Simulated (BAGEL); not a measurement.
# HF/6-31G(d) (density fitting with cc-pvqz-jkfit, spherical functions) run of C5H10O (pentanal)

Aim: the vertical singlet–triplet gap of C5H10O (pentanal) at HF/6-31G* (density fitting with cc-pvqz-jkfit, spherical functions), from 2 runs. 

The results are computed with BAGEL 1.2.2.

## 1. The structure to begin with

C5H10O has 16 atoms, charge 0, and is taken as a singlet. SMILES: `CCCCC=O`. Geometry: relaxed at PBE0-D4/def2-TZVP. This is one conformer, not always the lowest.

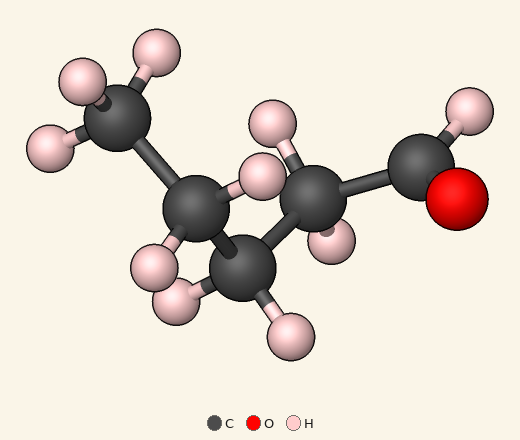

Viewed from a chosen angle; carbon dark grey, oxygen red, hydrogen pink.

## 2. A single-point energy at HF/6-31G(d) (density fitting with cc-pvqz-jkfit, spherical functions)

hf.json

```json
{ "bagel": [

{
  "title": "molecule",
  "basis": "6-31gs.json",
  "df_basis": "cc-pvqz-jkfit",
  "angstrom": "true",
  "geometry": [
    { "atom": "C", "xyz": [   -1.124700,   -0.321870,    1.564460 ] },
    { "atom": "C", "xyz": [    0.261400,    0.177520,    1.190280 ] },
    { "atom": "C", "xyz": [    0.869950,   -0.524240,   -0.019420 ] },
    { "atom": "C", "xyz": [    0.124010,   -0.294720,   -1.321710 ] },
    { "atom": "C", "xyz": [    0.242330,    1.087510,   -1.889240 ] },
    { "atom": "O", "xyz": [    0.939170,    1.960320,   -1.448390 ] },
    { "atom": "H", "xyz": [   -1.121320,   -1.400540,    1.748310 ] },
    { "atom": "H", "xyz": [   -1.485780,    0.166980,    2.471920 ] },
    { "atom": "H", "xyz": [   -1.860480,   -0.123360,    0.780740 ] },
    { "atom": "H", "xyz": [    0.235710,    1.255070,    1.006640 ] },
    { "atom": "H", "xyz": [    0.933960,    0.031990,    2.041470 ] },
    { "atom": "H", "xyz": [    0.913590,   -1.601520,    0.174010 ] },
    { "atom": "H", "xyz": [    1.901390,   -0.184560,   -0.147520 ] },
    { "atom": "H", "xyz": [    0.485450,   -0.969610,   -2.110640 ] },
    { "atom": "H", "xyz": [   -0.945270,   -0.526050,   -1.239270 ] },
    { "atom": "H", "xyz": [   -0.369410,    1.267120,   -2.801660 ] }
  ]
},
{ "title": "hf" },
{ "title": "print", "file": "orbitals.molden", "orbitals": "true" }

]}
```

The basis set 6-31G* is read from a file made from the Basis Set Exchange's data (not shown).

Launch:

```bash
$ BAGEL_NUM_THREADS=1 BAGEL hf.json > hf.out
```

Standard output:

```text
* using 1 threads per process

  ===============================================================
  ===============================================================

  *** Geometry ***

  { "atom" : "C", "xyz" : [     -2.125375,     -0.608246,      2.956401 ] },
  { "atom" : "C", "xyz" : [      0.493974,      0.335464,      2.249303 ] },
  { "atom" : "C", "xyz" : [      1.643967,     -0.990670,     -0.036698 ] },
  { "atom" : "C", "xyz" : [      0.234345,     -0.556940,     -2.497670 ] },
  { "atom" : "C", "xyz" : [      0.457937,      2.055096,     -3.570146 ] },
  { "atom" : "O", "xyz" : [      1.774774,      3.704468,     -2.737060 ] },
  { "atom" : "H", "xyz" : [     -2.118988,     -2.646637,      3.303827 ] },
  { "atom" : "H", "xyz" : [     -2.807717,      0.315546,      4.671252 ] },
  { "atom" : "H", "xyz" : [     -3.515798,     -0.233117,      1.475385 ] },
  { "atom" : "H", "xyz" : [      0.445427,      2.371739,      1.902274 ] },
  { "atom" : "H", "xyz" : [      1.764929,      0.060452,      3.857819 ] },
  { "atom" : "H", "xyz" : [      1.726435,     -3.026434,      0.328831 ] },
  { "atom" : "H", "xyz" : [      3.593106,     -0.348768,     -0.278772 ] },
  { "atom" : "H", "xyz" : [      0.917368,     -1.832297,     -3.988532 ] },
  { "atom" : "H", "xyz" : [     -1.786301,     -0.994090,     -2.341881 ] },
  { "atom" : "H", "xyz" : [     -0.698084,      2.394510,     -5.294370 ] },

  Number of auxiliary basis functions:     1146

  Since a DF basis is specified, we compute 2- and 3-index integrals:
    o Being stored without compression. Storage requirement is 0.099 GB

  Number of basis functions:      104
  Number of electrons      :       48

    * METHOD: MOLECULE                             2.00

  *** RHF ***

  === Nuclear Repulsion ===
   239.9449567840

      * DIIS with orbital gradients will be used.

  === RHF iteration (6-31gs.json) ===
      0       -269.74923656          0.01754486           0.35
      1       -269.91442992          0.01189952           0.34
      2       -270.01177932          0.00222832           0.34
      3       -270.01627907          0.00072263           0.33
      4       -270.01675679          0.00016550           0.34
      5       -270.01682868          0.00006850           0.34
      6       -270.01683969          0.00002595           0.34
      7       -270.01684097          0.00000642           0.33
      8       -270.01684103          0.00000163           0.33
      9       -270.01684104          0.00000049           0.34
     10       -270.01684104          0.00000018           0.34
     11       -270.01684104          0.00000007           0.34
     12       -270.01684104          0.00000004           0.34
     13       -270.01684104          0.00000002           0.34
     14       -270.01684104          0.00000001           0.34
    * SCF iteration converged.

    * Permanent dipole moment:
           (    0.552474,     0.903380,     0.251147) a.u.

    * METHOD: HF                                   5.75

    * METHOD: PRINT                                0.03

  ===============================================================
```

Run time: 8.1 s. Hardware: 1 thread of Arm Neoverse V1, shared host; peak memory 0.32 GiB.

## 3. The triplet

input.json

```json
{ "bagel" : [

{
  "title" : "molecule",
  "basis" : "6-31gs.json",
  "df_basis" : "cc-pvqz-jkfit",
  "angstrom" : "true",
  "geometry" : [
    { "atom" : "C", "xyz" : [   -1.124700,   -0.321870,    1.564460 ] },
    { "atom" : "C", "xyz" : [    0.261400,    0.177520,    1.190280 ] },
    { "atom" : "C", "xyz" : [    0.869950,   -0.524240,   -0.019420 ] },
    { "atom" : "C", "xyz" : [    0.124010,   -0.294720,   -1.321710 ] },
    { "atom" : "C", "xyz" : [    0.242330,    1.087510,   -1.889240 ] },
    { "atom" : "O", "xyz" : [    0.939170,    1.960320,   -1.448390 ] },
    { "atom" : "H", "xyz" : [   -1.121320,   -1.400540,    1.748310 ] },
    { "atom" : "H", "xyz" : [   -1.485780,    0.166980,    2.471920 ] },
    { "atom" : "H", "xyz" : [   -1.860480,   -0.123360,    0.780740 ] },
    { "atom" : "H", "xyz" : [    0.235710,    1.255070,    1.006640 ] },
    { "atom" : "H", "xyz" : [    0.933960,    0.031990,    2.041470 ] },
    { "atom" : "H", "xyz" : [    0.913590,   -1.601520,    0.174010 ] },
    { "atom" : "H", "xyz" : [    1.901390,   -0.184560,   -0.147520 ] },
    { "atom" : "H", "xyz" : [    0.485450,   -0.969610,   -2.110640 ] },
    { "atom" : "H", "xyz" : [   -0.945270,   -0.526050,   -1.239270 ] },
    { "atom" : "H", "xyz" : [   -0.369410,    1.267120,   -2.801660 ] }
  ]
},
{ "title" : "uhf", "nopen" : 2 },
{ "title" : "print", "file" : "orbitals.molden", "orbitals" : "true" }

]}
```

The basis set 6-31G* is read from a file made from the Basis Set Exchange's data (not shown).

Launch:

```bash
$ BAGEL_NUM_THREADS=1 BAGEL input.json > input.out
```

Standard output:

```text
* using 1 threads per process

  ===============================================================
  ===============================================================

  *** Geometry ***

  { "atom" : "C", "xyz" : [     -2.125375,     -0.608246,      2.956401 ] },
  { "atom" : "C", "xyz" : [      0.493974,      0.335464,      2.249303 ] },
  { "atom" : "C", "xyz" : [      1.643967,     -0.990670,     -0.036698 ] },
  { "atom" : "C", "xyz" : [      0.234345,     -0.556940,     -2.497670 ] },
  { "atom" : "C", "xyz" : [      0.457937,      2.055096,     -3.570146 ] },
  { "atom" : "O", "xyz" : [      1.774774,      3.704468,     -2.737060 ] },
[... 8 lines of this table left out ...]
  { "atom" : "H", "xyz" : [     -1.786301,     -0.994090,     -2.341881 ] },
  { "atom" : "H", "xyz" : [     -0.698084,      2.394510,     -5.294370 ] },

  Number of auxiliary basis functions:     1146

  Since a DF basis is specified, we compute 2- and 3-index integrals:
    o Being stored without compression. Storage requirement is 0.099 GB

  Number of basis functions:      104
  Number of electrons      :       48

    * METHOD: MOLECULE                             2.06

  *** Open-shell HF ***

  === Nuclear Repulsion ===
   239.9449567840

      * DIIS with orbital gradients will be used.

  === UHF iteration (6-31gs.json) ===
      0       -269.53964296          0.03183961           0.74
      1       -269.75213491          0.02256661           0.71
      2       -269.82865564          0.01500087           0.70
      3       -269.88626719          0.00307513           0.72
      4       -269.89590857          0.00182784           0.72
      5       -269.90069396          0.00089318           0.73
[... 20 lines of this table left out ...]
     26       -269.90212320          0.00000001           0.72
     27       -269.90212320          0.00000001           0.70
    * SCF iteration converged.

    * S^2 (UHF) is 2.0160

    * Permanent dipole moment:
           (    0.263437,     0.420304,     0.106910) a.u.

    * METHOD: UHF                                 20.88

    * METHOD: PRINT                                0.03

  ===============================================================
```

It took 23 s on 1 thread of Arm Neoverse V1, shared host; peak memory 0.32 GiB.

## 4. Summary of results

At HF/6-31G* (density fitting with cc-pvqz-jkfit, spherical functions):

| quantity | value |
| --- | --- |
| singlet: total energy | -270.01684 Eh |
| singlet: dipole moment | 2.77 D |
| singlet: HOMO energy | -11.22 eV |
| singlet: LUMO energy | 4.36 eV |
| singlet: HOMO–LUMO gap | 15.59 eV |
| triplet: total energy | -269.90212 Eh |
| triplet: dipole moment | 1.29 D |
| triplet: ⟨S²⟩ | 2.016 |
| vertical energy of the triplet above the singlet | 3.122 eV |

At this shape the triplet lies 3.12 eV (301 kJ/mol) above the singlet.
